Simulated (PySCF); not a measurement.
**NMR shielding calculation, with input and output: C₈H₁₂**

C₈H₁₂ (2-methyl-1-hepten-3-yne), SMILES C=C(C)C#CCCC, computed with GIAO PBE0/pcSseg-1 NMR shielding, non-relativistic, IEF-PCM dimethylsulfoxide (PySCF 2.14.0).

The geometry comes from this level: GFN2-xTB. It belongs to a series of runs on one base structure; here: solvent dimethylsulfoxide; PBE0/pcSseg-1; aux def2-qzvpp-jkfit. Figures and captions count atoms from 1; the log counts them from 0 in places.

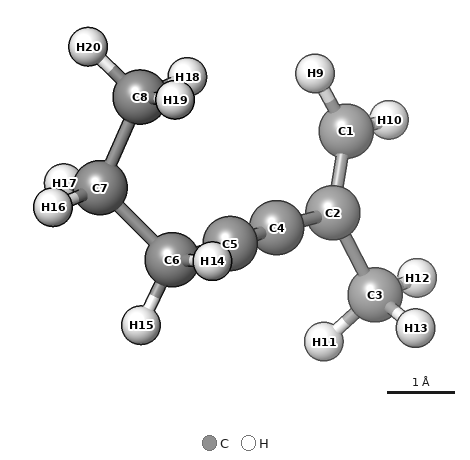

The structure (ball-and-stick view, seen at a tilt; atoms are numbered from 1 in the order of the input). Bond lengths as drawn: C–C 1.20 to 1.53 Å and C–H 1.08 to 1.09 Å.

## The input
```
{"job": {"kind": "nmr", "xc": "PBE0", "basis": "pcSseg-1", "solvent": "dimethylsulfoxide", "pop": false, "scf": {"aux": "def2-qzvpp-jkfit"}}, "charge": 0, "multiplicity": 1}
C      2.166361     1.368109     1.462498
C      2.132901     0.373427     0.579694
C      3.363870    -0.286636     0.031514
C      0.904376    -0.137297     0.090278
C     -0.111814    -0.611861    -0.345172
C     -1.359304    -1.134125    -0.863437
C     -2.471632    -0.078965    -0.824593
C     -2.845519     0.291938     0.604707
H      1.266026     1.822585     1.839276
H      3.098896     1.757599     1.834384
H      3.392074    -0.184696    -1.053030
H      4.259905     0.160344     0.454533
H      3.352478    -1.351120     0.264214
H     -1.656236    -2.002734    -0.266503
H     -1.200081    -1.469199    -1.893531
H     -3.349636    -0.470720    -1.343966
H     -2.134657     0.813305    -1.357226
H     -1.976803     0.681380     1.131200
H     -3.210946    -0.580792     1.143147
H     -3.625407     1.050136     0.610455
```

The first line tells a small driver script what to run in PySCF; the rest is the geometry in Å.

Command:
```bash
OMP_NUM_THREADS=1 python <driver script> task.json out
```

## The program's output
```
final grid: 154128 points
cycle   1  E = -311.5248696509  dE =  8.950e-01  |g| = 4.411e-01  |ddm| = 4.200e+00
cycle   2  E = -311.5350000970  dE = -1.013e-02  |g| = 4.057e-01  |ddm| = 8.881e-01
cycle   3  E = -311.5773377549  dE = -4.234e-02  |g| = 4.615e-02  |ddm| = 3.988e-01
cycle   4  E = -311.5777122400  dE = -3.745e-04  |g| = 2.483e-02  |ddm| = 6.297e-02
cycle   5  E = -311.5778618609  dE = -1.496e-04  |g| = 8.101e-03  |ddm| = 3.062e-02
cycle   6  E = -311.5778763885  dE = -1.453e-05  |g| = 2.809e-03  |ddm| = 8.437e-03
cycle   7  E = -311.5778781828  dE = -1.794e-06  |g| = 9.448e-04  |ddm| = 2.750e-03
cycle   8  E = -311.5778783986  dE = -2.158e-07  |g| = 1.098e-04  |ddm| = 7.614e-04
cycle   9  E = -311.5778784016  dE = -3.002e-09  |g| = 3.683e-05  |ddm| = 1.640e-04
cycle  10  E = -311.5778784019  dE = -3.100e-10  |g| = 1.096e-05  |ddm| = 4.154e-05
converged SCF energy = -311.5778784019

GIAO shielding tensors (ppm)
atom      isotropic    diamagn.    paramagn.     s11        s22        s33       span
  0 C       58.357     254.591    -196.234    -56.018     80.337    150.751    206.769
  1 C       51.098     267.556    -216.458    -65.726     59.272    159.748    225.474
  2 C      159.972     244.942     -84.970    144.084    147.532    188.301     44.217
  3 C       98.719     257.000    -158.281      2.818     16.031    277.309    274.490
  4 C       84.521     268.591    -184.070     11.719     20.783    221.060    209.341
  5 C      163.837     253.342     -89.505    154.017    162.372    175.122     21.105
  6 C      160.951     249.076     -88.124    154.721    156.996    171.137     16.416
  7 C      172.136     249.102     -76.966    158.579    170.804    187.026     28.447
  8 H       26.005      33.482      -7.477     22.877     24.537     30.601      7.724
  9 H       25.964      30.243      -4.279     23.068     24.974     29.849      6.781
 10 H       29.612      28.494       1.118     25.826     28.461     34.550      8.724
 11 H       29.691      27.703       1.988     25.661     28.130     35.282      9.621
 12 H       29.603      28.204       1.399     25.840     28.427     34.540      8.700
 13 H       29.325      31.412      -2.087     24.854     28.038     35.084     10.229
 14 H       28.806      30.777      -1.972     23.037     27.909     35.470     12.433
 15 H       29.988      29.294       0.695     24.811     28.368     36.786     11.975
 16 H       30.237      32.210      -1.973     26.274     28.827     35.611      9.337
 17 H       30.162      32.774      -2.612     24.996     30.467     35.023     10.027
 18 H       30.891      30.019       0.873     27.146     28.331     37.197     10.050
 19 H       30.484      28.476       2.008     26.023     27.511     37.917     11.894
```

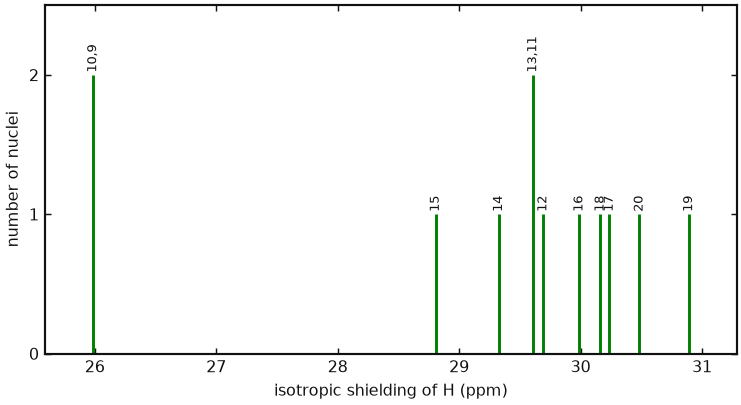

Isotropic shieldings of the hydrogen nuclei in this fixed geometry, labelled by atom number; shielding grows to the right, so chemical shift grows to the left. The least shielded is H10 (26.0 ppm), the most shielded H19 (30.9 ppm).

## Key numbers

- outcome: converged
- total energy: −311.577878 hartree
- HOMO: −6.75 eV
- LUMO: −0.51 eV
- dipole moment: 0.87 D
- isotropic shielding, C: 51.1 to 172.1 ppm
- isotropic shielding, H: 26.0 to 30.9 ppm
- hardware: 1 CPU thread, shared host
- wall time: 74 s
- peak memory: 1 GiB

## Remarks

Settings chosen away from the usual ones: solvent dimethylsulfoxide; PBE0/pcSseg-1; aux def2-qzvpp-jkfit.
